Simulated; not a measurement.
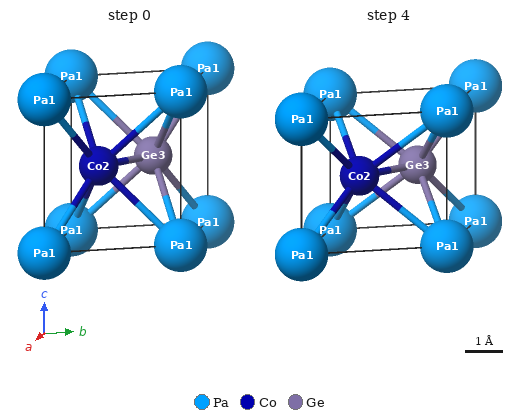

The structure of solid PaCoGe (built on the BaPtSb type) (coarse preliminary run) before (left) and after (right) a relaxation, at one scale.

The picture is a ball-and-stick view of the cell of the calculation, seen slightly off an axis.

The calculation used DFT PBEsol, scalar-relativistic, plane waves, PAW.

Input
```yaml
crystal:
  lattice:
    - [4.000892938, 1.0e-10, 0.0]
    - [-2.0004464691, 3.4648749221, 0.0]
    - [0.0, 0.0, 4.3087896603]
  atoms:
    - { symbol: Pa, position: [0.0, 0.0, 0.0], spin: 0.05 }
    - { symbol: Co, position: [0.6666666667, 0.3333333333, 0.5], spin: 0.05 }
    - { symbol: Ge, position: [0.3333333333, 0.6666666667, 0.5] }
basis:
  ecutwfc: 420
  ecutrho_ratio: 4
kpoints:
  mp_grid: { grid: [6, 6, 4] }
hamiltonian:
  xc: pbesol
scf:
  occupations: { method: gaussian, width: 0.05 }
  lower_state_search: "off"
output:
  forces: true
  stress: true
  eigenvalues: true
  populations: true
magnetization:
  spin_polarized: true
relax:
  f_tol: 0.04
  max_steps: 40
  cell: { stress_tol: 0.4, fix: [volume] }
checkpoint:
  read: start.run
  write: ck
  compress: false
  write_wavefunctions: false
  write_every: 100000
```

Describe what moved and what it gained.

Over 3 accepted moves (4 points after the start) the energy falls by 110 meV per atom. All forces vanish by symmetry, so only the cell relaxes. Pressure: −12.39 GPa at the start and −16.16 GPa at the end. At 1 point the geometry stayed and the basis and grid were re-selected for the new cell (energy shift of 1.3 meV per atom at most each time). The atoms keep their places relative to the cell (all moves are under 0.005 Å). The drawn cell changes at constant volume: a = b 4.001 → 4.261 Å (+6.5 %), c 4.309 → 3.799 Å (−11.8 %). Near-neighbour distances that change, for instance: Co2–Ge3 2.310 → 2.460 Å, Pa1–Co2 3.159 → 3.108 Å, Pa1–Ge3 3.159 → 3.108 Å. The space group stays P-6m2 (No. 187). The program noted that the starting moments weren't kept. The run took of the order of 90 core-seconds on a shared host.
